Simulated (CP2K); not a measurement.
# BSnGeH5F2 (SMILES F[B](F)[SnH2][GeH3]) at PM6

What is the vertical electron affinity of BSnGeH5F2 at PM6? 

The calculation is run with CP2K 2026.2.

4 further runs of the same task are left out: 2 that didn't finish, 2 set aside as unsound or not needed.

## 1. The molecule

BSnGeH5F2: 10 atoms, total charge 0, spin state singlet. SMILES: `F[B](F)[SnH2][GeH3]`. The shape comes from a force field and isn't a relaxed structure.

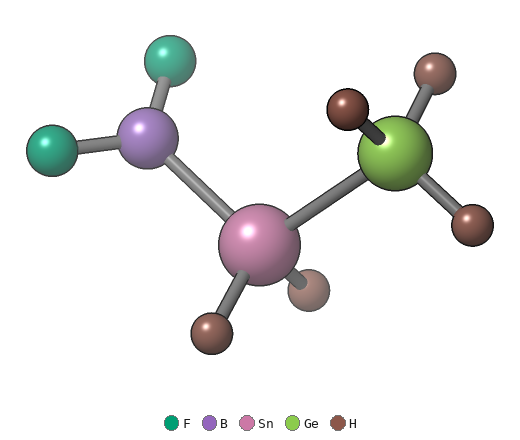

The structure, seen from a chosen angle (fluorine teal, boron purple, tin pink, germanium green, hydrogen brown).

## 2. Energy and gradient at PM6

molecule.inp reads:

```
&GLOBAL
  PROJECT molecule
  RUN_TYPE ENERGY_FORCE
  PRINT_LEVEL MEDIUM
&END GLOBAL

&FORCE_EVAL
  METHOD QUICKSTEP
  &DFT
    &QS
      METHOD PM6
      EPS_DEFAULT 1.0E-10
      &SE
        &COULOMB
          CUTOFF [angstrom] 50
          RC_RANGE [angstrom] 0
        &END COULOMB
        &EXCHANGE
          CUTOFF [angstrom] 50
          RC_RANGE [angstrom] 0
        &END EXCHANGE
      &END SE
    &END QS
    &POISSON
      PERIODIC NONE
      POISSON_SOLVER ANALYTIC
    &END POISSON
    &SCF
      SCF_GUESS ATOMIC
      EPS_SCF 1.0E-07
      MAX_SCF 30
      &OT
        MINIMIZER DIIS
        PRECONDITIONER FULL_SINGLE_INVERSE
      &END OT
      &OUTER_SCF
        EPS_SCF 1.0E-07
        MAX_SCF 8
      &END OUTER_SCF
    &END SCF
    &PRINT
      &MOMENTS
        PERIODIC F
        REFERENCE COM
        MAX_MOMENT 1
      &END MOMENTS
      &MO_CUBES
        NLUMO 5
        NHOMO -1
        WRITE_CUBE F
      &END MO_CUBES
      &HIRSHFELD OFF
      &END HIRSHFELD
    &END PRINT
  &END DFT
  &SUBSYS
    &CELL
      ABC 20.2 20 21.4
      PERIODIC NONE
    &END CELL
    &COORD
      F      8.021300    11.200450    12.556700
      B      9.406700    11.111950    12.586900
      F     10.157300    11.984950    13.424400
      Sn    10.496000     9.604150    11.328600
      Ge     9.886200    10.049250     8.819500
      H      9.844600     8.015050    11.766800
      H     12.178700     9.685650    11.589100
      H      8.389600    10.002950     8.613800
      H     10.400000    11.485550     8.496600
      H     10.585600     8.994450     7.975600
    &END COORD
  &END SUBSYS
  &PRINT
    &FORCES ON
    &END FORCES
  &END PRINT
&END FORCE_EVAL
```

Run with:

```console
OMP_NUM_THREADS=1 cp2k.psmp -i molecule.inp > molecule.out 2>&1
```

The program printed:

```text
CP2K| version string:                                       CP2K version 2026.2
[...]
 GLOBAL| Method name                                                        CP2K
[...]
 GLOBAL| Run type                                                   ENERGY_FORCE
[...]
                             - Atoms:                                         10
[...]
                             - Spherical basis functions:                     25
[...]
 Number of electrons:                                                         30
[...]
     1 OT DIIS     0.80E-01    0.0     0.37296555       -39.8420448788 -3.98E+01
[...]
    28 OT DIIS     0.80E-01    0.0     0.00000007       -44.9744235762 -4.97E-13
  *** SCF run converged in    28 steps ***
  Core-core repulsion energy [eV]:                           1670.24617749364802
  Core Hamiltonian energy [eV]:                             -2007.26125454579642
  Two-electron integral energy [eV]:                        -1773.60245321226807
  Electronic energy [eV]:                                   -2894.06248115193057
  Total energy [eV]:                                        -1223.81630365828210
  Atomic reference energy [eV]:                              1215.93021570773453
  Heat of formation [kcal/mol]:                              -181.85752279870201
[...]
 SE_DIPOLE| Moment [Debye]         -1.48498159       1.98565326       0.56032562
 SE_DIPOLE| Derivative [a.u.]       0.00000000       0.00000000       0.00000000
 *** WARNING in qs_scf_post_se.F:140 :: Printing of MO cube files not ***
 *** implemented for Semi-Empirical method.                           ***
 ENERGY| Total FORCE_EVAL ( QS ) energy [hartree]            -44.974423576161598
 FORCES| Atomic forces [hartree/bohr]
 FORCES|   Atom     x               y               z               |f|
 FORCES|      1  5.43838174E-02  3.86060887E-03  8.24359772E-03   5.51403736E-02
 FORCES|      2  4.73498220E-02 -4.36145489E-02 -3.94398852E-02   7.54966163E-02
 FORCES|      3 -4.44739936E-02 -3.82808221E-02 -3.70148368E-02   6.93790717E-02
 FORCES|      4 -6.49841094E-02  5.18330594E-02  7.48198256E-02   1.11837412E-01
 FORCES|      5  8.54994062E-03  1.32564130E-02  9.86343525E-04   1.58052790E-02
 FORCES|      6  9.04087790E-03  2.29007636E-02 -6.89737028E-03   2.55686558E-02
 FORCES|      7 -2.83624405E-03  1.64864702E-03 -2.07459625E-03   3.88152894E-03
 FORCES|      8 -5.40680249E-03 -8.95289896E-04  8.07493595E-04   5.53959412E-03
 FORCES|      9 -2.73675072E-03 -1.03796791E-02  1.20119444E-03   1.08014078E-02
 FORCES|     10  1.11344230E-03 -3.29151754E-04 -6.31766353E-04   1.32182577E-03
 FORCES| Sum     3.01841885E-16 -3.95516953E-16 -3.46944695E-18
 FORCES| Total atomic force                                       4.97548209E-16
[...]
```

Wall time 1.3 s (1 thread of Intel Xeon 6975P-C (Granite Rapids), shared host); peak memory 0.19 GiB.

## 3. The doublet anion, same level

Edit molecule.inp of step 2 so:

```diff
@@ -9,2 +9,5 @@
   &DFT
+    CHARGE -1
+    MULTIPLICITY 2
+    UNRESTRICTED_KOHN_SHAM T
     &QS
@@ -30,11 +33,11 @@
       EPS_SCF 1.0E-07
-      MAX_SCF 30
-      &OT
-        MINIMIZER DIIS
-        PRECONDITIONER FULL_SINGLE_INVERSE
-      &END OT
-      &OUTER_SCF
-        EPS_SCF 1.0E-07
-        MAX_SCF 8
-      &END OUTER_SCF
+      MAX_SCF 80
+      ADDED_MOS 8
+      &DIAGONALIZATION
+        ALGORITHM STANDARD
+      &END DIAGONALIZATION
+      &MIXING
+        METHOD DIRECT_P_MIXING
+        ALPHA 0.4
+      &END MIXING
     &END SCF
@@ -46,7 +49,11 @@
       &END MOMENTS
-      &MO_CUBES
-        NLUMO 5
-        NHOMO -1
-        WRITE_CUBE F
-      &END MO_CUBES
+      &MO ON
+        ENERGIES T
+        OCCUPATION_NUMBERS T
+        NDIGITS 6
+        &EACH
+          QS_SCF 0
+        &END EACH
+        ADD_LAST NUMERIC
+      &END MO
       &HIRSHFELD OFF
@@ -57,3 +64,3 @@
     &CELL
-      ABC 20.2 20 21.4
+      ABC [angstrom] 20.2 20 21.4
       PERIODIC NONE
```

Run with:

```console
OMP_NUM_THREADS=1 cp2k.psmp -i molecule.inp -o molecule.out
```

The program printed:

```text
CP2K| version string:                                       CP2K version 2026.2
[...]
 GLOBAL| Method name                                                        CP2K
[...]
 GLOBAL| Run type                                                   ENERGY_FORCE
[...]
                             - Atoms:                                         10
[...]
                             - Spherical basis functions:                     25
[...]
 Number of electrons:                                                         16
[...]
     1 P_Mix/Diag. 0.40E+00    0.0     0.51446206       -40.2051674978 -4.02E+01
[...]
    42 DIIS/Diag.  0.59E-07    0.0     0.00000009       -45.0072493893 -1.28E-13
  *** SCF run converged in    42 steps ***
  Core-core repulsion energy [eV]:                           1670.24617749364802
  Core Hamiltonian energy [eV]:                             -2038.36988612175833
  Two-electron integral energy [eV]:                        -1713.17166166636139
  Electronic energy [eV]:                                   -2894.95571695493891
  Total energy [eV]:                                        -1224.70953946129089
  Atomic reference energy [eV]:                              1215.93021570773453
  Heat of formation [kcal/mol]:                              -202.45603139116383
[...]
 SE_DIPOLE| Moment [Debye]         -2.14761906       2.91878791       2.16918186
 SE_DIPOLE| Derivative [a.u.]       0.00000000       0.00000000       0.00000000
 ENERGY| Total FORCE_EVAL ( QS ) energy [hartree]            -45.007249389347457
 FORCES| Atomic forces [hartree/bohr]
 FORCES|   Atom     x               y               z               |f|
 FORCES|      1  3.60494590E-02  1.35520413E-02  4.72527836E-03   3.88014120E-02
 FORCES|      2  5.11026445E-02 -7.19324542E-02 -2.70675139E-02   9.22952249E-02
 FORCES|      3 -3.54861100E-02 -1.61908130E-02 -2.82409985E-02   4.81555856E-02
 FORCES|      4 -6.62606277E-02  6.27440452E-02  8.31400291E-02   1.23448574E-01
 FORCES|      5  5.13474753E-03  1.18649519E-02 -3.58846717E-02   3.81425271E-02
 FORCES|      6  1.23233744E-02  1.77945132E-02 -5.88214251E-03   2.24301105E-02
 FORCES|      7  2.90525862E-03 -5.21840155E-03 -4.09354888E-04   5.98663627E-03
 FORCES|      8 -2.13157461E-03 -8.27458005E-04  3.92784985E-03   4.54492041E-03
 FORCES|      9 -3.42565833E-03 -1.34919958E-02  5.08621398E-03   1.48202111E-02
 FORCES|     10 -2.11513542E-04  1.70557094E-03  6.05310177E-04   1.82211707E-03
 FORCES| Sum    -5.65519853E-16  7.42461648E-16  3.93782229E-16
 FORCES| Total atomic force                                       1.01297900E-15
[...]
```

It took 1 s on 1 thread of Intel Xeon 6975P-C (Granite Rapids), shared host; peak memory 0.19 GiB.

## 4. Results

Level: PM6.

```
                                                    quantity            value
                             singlet BSnGeH5F2: total energy     -44.97442 Eh
                            singlet BSnGeH5F2: dipole moment           2.54 D
singlet BSnGeH5F2: heat of formation at this unrelaxed shape  -181.9 kcal/mol
                 singlet BSnGeH5F2: largest force on an atom       5.751 eV/Å
                                 doublet anion: total energy     -45.00725 Eh
           doublet anion: HOMO energy (highest over α and β)         -1.02 eV
            doublet anion: LUMO energy (lowest over α and β)          4.69 eV
    doublet anion: heat of formation at this unrelaxed shape  -202.5 kcal/mol
                     doublet anion: largest force on an atom       6.348 eV/Å
           vertical electron affinity (to the doublet anion)         0.893 eV
```

In words: At fixed nuclei the extra electron is bound by 0.89 eV (20.6 kcal/mol). The largest force (singlet BSnGeH5F2) is 5.75 eV/Å: the shape isn't a stationary point for this species at this level. A minimal valence basis can't be trusted even for the sign of an electron affinity.
